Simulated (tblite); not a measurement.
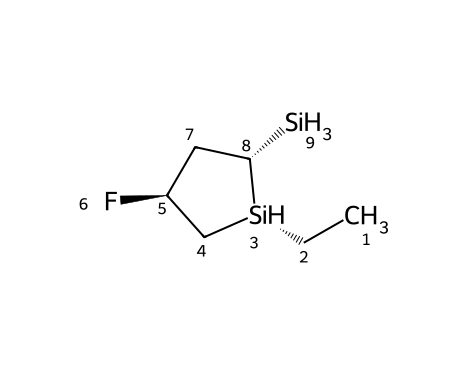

Skeletal drawing with numbered atoms; wedges and dashes mark any stereocentres. The configuration is that of a computed structure (GFN2-xTB).

Assign CIP descriptors.

Si3: R; C5: S; C8: R.

The GFN2-xTB harmonic vibrations run behind this (24 atoms in its input) took 2.4 s of wall time on one thread of Arm Neoverse N1, with a peak memory of 0.18 GiB. The host was shared with other jobs.
